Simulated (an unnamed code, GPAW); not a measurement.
# Ballistic transport through CN in line between two Al chains, from relaxation to T(E), part 4 of 4

Wanted: T(E) of CN in line between two Al chains at a relaxed geometry in two programs, beside the unrelaxed structure.

GPAW 26.7.0 and the unnamed code; unnamed-code plane waves; relaxation of the junction with the lead ends held; PAW set soft_1 (the session's first sound run).

So far, open channels of the lead at the Fermi level (one spin): 2 in steps 3, 4 and 8.

## 11. Mixing 0.25

Mixing changes the road to self-consistency, not its end. The mixing history changes the road to self-consistency, not its end.

This step: GPAW LCAO, PAW setups; Landauer transmission from Green's functions with principal layers (ASE), zero bias (GPAW 26.7.0).

The input, run.py:

```python
import json
import numpy as np
from ase import Atoms
from ase.transport.calculators import TransportCalculator
from gpaw import GPAW, FermiDirac
from gpaw.lcao.tools import get_lcao_hamiltonian
from scipy.linalg import eigh

# The junction with lead layers at both ends, along the third cell vector
device = Atoms(
    ['Al', 'Al', 'Al', 'Al', 'Al', 'Al', 'Al', 'C', 'N', 'Al', 'Al', 'Al', 'Al', 'Al', 'Al', 'Al'],
    positions=[
        [4.50000, 4.50000, 1.20000],
        [4.50000, 4.50000, 3.60000],
        [4.50000, 4.50000, 6.00000],
        [4.50000, 4.50000, 8.40000],
        [4.50000, 4.50000, 10.80000],
        [3.95804, 4.03429, 13.30153],
        [5.14793, 4.81266, 15.48638],
        [4.49827, 4.42045, 17.37440],
        [4.45038, 4.41384, 18.56651],
        [4.11573, 4.95319, 20.37944],
        [4.85238, 3.65329, 22.61047],
        [4.50000, 4.50000, 25.06670],
        [4.50000, 4.50000, 27.46670],
        [4.50000, 4.50000, 29.86670],
        [4.50000, 4.50000, 32.26670],
        [4.50000, 4.50000, 34.66670]],
    cell=[[9.0, 0.0, 0.0], [0.0, 9.0, 0.0], [0.0, 0.0, 35.8667]],
    pbc=True)

# One principal layer of the lead: the first 4 atoms of the device
lead = Atoms(
    ['Al', 'Al', 'Al', 'Al'],
    positions=[
        [4.50000, 4.50000, 1.20000],
        [4.50000, 4.50000, 3.60000],
        [4.50000, 4.50000, 6.00000],
        [4.50000, 4.50000, 8.40000]],
    cell=[[9.0, 0.0, 0.0], [0.0, 9.0, 0.0], [0.0, 0.0, 9.6]],
    pbc=True)

settings = dict(mode='lcao', basis='dzp', xc='PBE', h=0.18,
                occupations=FermiDirac(0.1), maxiter=250,
                mixer=dict(beta=0.25, nmaxold=5, weight=100.0),
                convergence=dict(density=0.0001))
energies = np.arange(-2, 2 + 1e-9, 0.025)
eta = 0.0001
n1, n2 = 1, 1
# k and -k transmit alike, so half of the mesh across the current serves
mesh = [(i, j) for i in range(n1) for j in range(n2) if (i, j) <= (-i % n1, -j % n2)]
weights = np.array([1 if (i, j) == (-i % n1, -j % n2) else 2 for i, j in mesh]) / (n1 * n2)

# [... helper functions left out ...]
fermi_lead = ground_state(lead, (1, 1, 12), 'lead.txt')
fermi_device = ground_state(device, (1, 1, 2), 'device.txt')
# [... loop over the mesh left out, but for ...]
        # Shift the lead onto the potential of the device's first layer
        shift = ((H[:, 0, 0] - H0[:, 0, 0]) / S0[0, 0]).real.mean()
# [...]
kT = 8.617333e-5 * 300
bias = [0.1, 0.2, 0.5, 1.0, 1.5, 2.0]
# [... integrals and printing left out ...]
```

Run with:

```
$ OMP_NUM_THREADS=1 OPENBLAS_NUM_THREADS=1 python run.py
```

The log of the run:

```text
basis functions: device 208, principal layer 52
Fermi level: lead -3.1259 eV, device -3.0048 eV; lead shifted by 0.0120 eV
largest coupling past the next layer 1.13e-15 eV, largest misfit of the first layer 0.039 eV
  E-E_F (eV)   T (one spin)  channels
    -2.000    1.2798e-01    1.0000
    -1.975    1.2088e-01    1.0000
    -1.950    1.1343e-01    1.0000
    -1.925    1.0573e-01    1.0000
    -1.900    9.7893e-02    1.0000
    -1.875    9.0037e-02    1.0000
    -1.850    8.2264e-02    1.0000
    -1.825    7.4671e-02    1.0000
    -1.800    6.7341e-02    1.0000
    -1.775    6.0343e-02    1.0000
    -1.750    5.3733e-02    1.0000
    -1.725    4.7550e-02    1.0000
    -1.700    4.1818e-02    1.0000
    -1.675    3.6549e-02    1.0000
    -1.650    3.1743e-02    1.0000
    -1.625    2.7391e-02    1.0000
[...]
1.825    1.4660e+00    3.0000
     1.850    1.4533e+00    3.0000
     1.875    1.4393e+00    3.0000
     1.900    1.4238e+00    3.0000
     1.925    1.4071e+00    3.0000
     1.950    1.3890e+00    3.0000
     1.975    1.3698e+00    3.0000
     2.000    1.3495e+00    3.0000
conductance at 300 K: 0.76417 G0 a cell; thermopower -28.16 uV/K
current from the zero-bias T(E) at 0.1 V: 5.913 uA
current from the zero-bias T(E) at 0.2 V: 11.783 uA
current from the zero-bias T(E) at 0.5 V: 29.065 uA
current from the zero-bias T(E) at 1.0 V: 58.862 uA
current from the zero-bias T(E) at 1.5 V: 91.59 uA
current from the zero-bias T(E) at 2.0 V: 125.61 uA
```

This step gave:

```
conductance                                    : 0.7642 G₀
thermopower                                    : -28.16 μV/K
largest coupling past the next principal layer : 1.13e-15 eV
largest misfit of the first principal layer    : 0.03895 eV
shift that aligns the lead                     : 0.01199 eV
transmission at the Fermi level (one spin)     : 0.7678
```

One spin. Transmission, zone mean against energy, zero at the Fermi level:

```
energy (eV)  transmission, zone mean
     -2.000                    0.128
     -1.800                   0.0673
     -1.600                   0.0235
     -1.400                  0.00455
     -1.200                  8.4e-11
     -1.000                  1.0e-11
     -0.800                  4.4e-11
     -0.600                  9.1e-11
     -0.400                   2.7e-9
     -0.200                    0.190
      0.000                    0.768
      0.200                     1.28
      0.400                     1.54
      0.600                     1.68
      0.800                     1.77
      0.850                     1.78
      1.000                     1.71
      1.200                     1.60
      1.400                     1.54
      1.600                     1.53
      1.800                     1.48
      2.000                     1.35
```

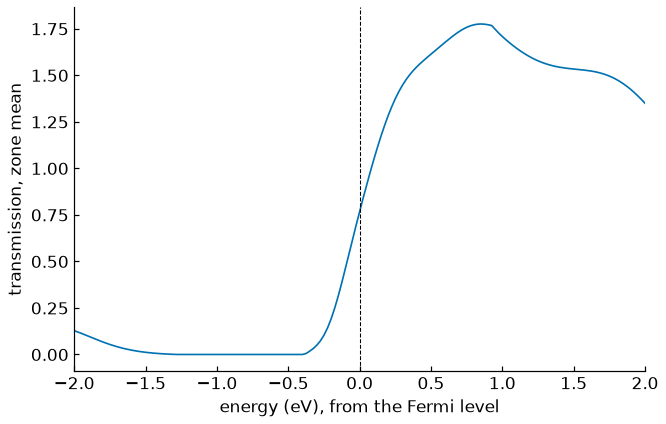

Transmission, zone mean, plotted against energy.

Crossings of the lead's bands, unfolded to its shortest repeat. The open channels, zone mean by energy, zero at the Fermi level:

```
energy (eV)  open channels, zone mean
     -2.000                         1
     -1.500                         1
     -1.000                         0
     -0.500                         0
      0.000                         2
      0.500                         2
      1.000                         3
      1.500                         3
      2.000                         3
```

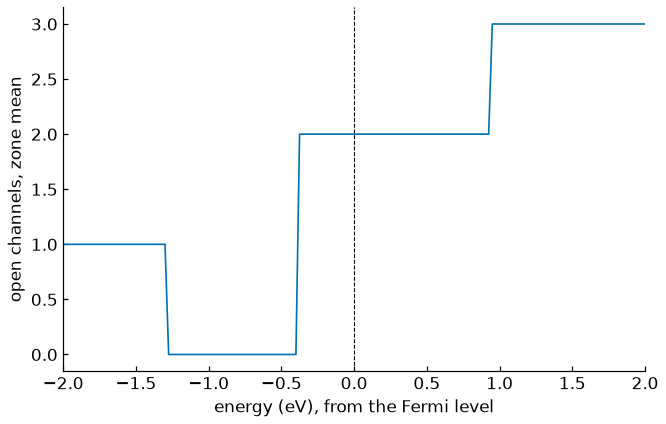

Open channels, zone mean against energy.

Not self-consistent under bias; the bias window is split evenly. Current through one cell, from the zero-bias transmission against bias:

```
bias (V)  current through one cell, from the zero-bias transmission (μA)
   0.100                                                            5.91
   0.200                                                            11.8
   0.500                                                            29.1
   1.000                                                            58.9
   1.500                                                            91.6
   2.000                                                             126
```

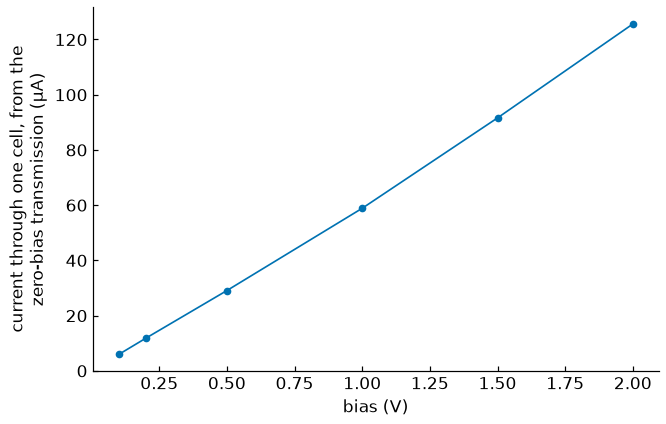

Current through one cell, from the zero-bias transmission, plotted against bias.

Table of transmission of the three most open eigenchannels by energy, zero at the Fermi level:

```
energy (eV)  channel 1  channel 2  channel 3
    -2.0000      0.128          0          0
    -1.7500     0.0537          0          0
    -1.5000     0.0116          0          0
    -1.2500    4.3e-10          0          0
    -1.0000    1.0e-11          0          0
    -0.7500    2.3e-10          0          0
    -0.5000    5.7e-12          0          0
    -0.2500     0.0612     0.0421          0
     0.0000      0.476      0.292          0
     0.2500      0.750      0.624          0
     0.5000      0.841      0.772          0
     0.7500      0.916      0.842    2.3e-12
     1.0000      0.898      0.809     6.5e-4
     1.2500      0.844      0.729    0.00491
     1.5000      0.787      0.734     0.0132
     1.7500      0.794      0.680     0.0213
     2.0000      0.787      0.541     0.0218
```

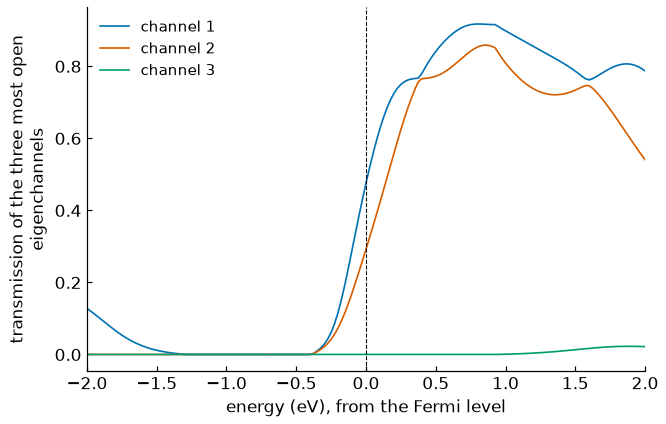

Transmission of the three most open eigenchannels against energy.

The conductance equals that of the dzp run to 0.2 %.

## 12. Summary of results

```json
{
 "conductance": "0.765 G₀",
 "transmission at the Fermi level, mean of the spins": "0.769",
 "thermopower": "-28.1 μV/K",
 "open channels of the lead there": "2"
}
```

In words: In the dzp basis the junction conducts 0.765 G₀ at 300 K, with T = 0.769 a spin at the Fermi level; the sz basis reaches that conductance within 10 %. Relaxation moved atoms by up to 0.92 Å and took the conductance from 1.97 to 0.765 G₀, as a ratio a larger change than the step from dzp to the minimal basis. Plane waves (PBE) give T = 0.739 there. The scatterer reflects about 62 % of the incoming channels at the Fermi level. At the Fermi level two eigenchannels carry the current (0.48 and 0.29). The negative thermopower says that the thermally weighted transmission is larger above the Fermi level, as for electron-like transport. Measured against the first run (pw-pbe), the nearest curve is that of dzp (r.m.s. 0.058) and the farthest that of asbuilt (0.61). Wall time: 44 s (pw-pbe), on a shared host; the plane-wave run used 4 threads. The leads kept an estimated spacing and the cell its length, so the junction may be under some tension or compression. The run had no spin polarisation, so a magnetic state, which chains and small molecules with open shells often have, wasn't tested. An evenly spaced straight chain is an idealisation: free chains tend to dimerise, zigzag or, where a band edge lies near the Fermi level, turn magnetic. The currents use the zero-bias T(E) throughout, which holds only while the bias is small against the distance to the nearest feature.

[Logs are printed without paths, hosts, clocks, repeated set-up lines and the standing remarks that a program may print on its own settings, such as how far it seeks lower states.]

[Hosts, paths, dates, database ids (printed as entryN), source tags and the programs' standing remarks are cut or masked in the printed files.]
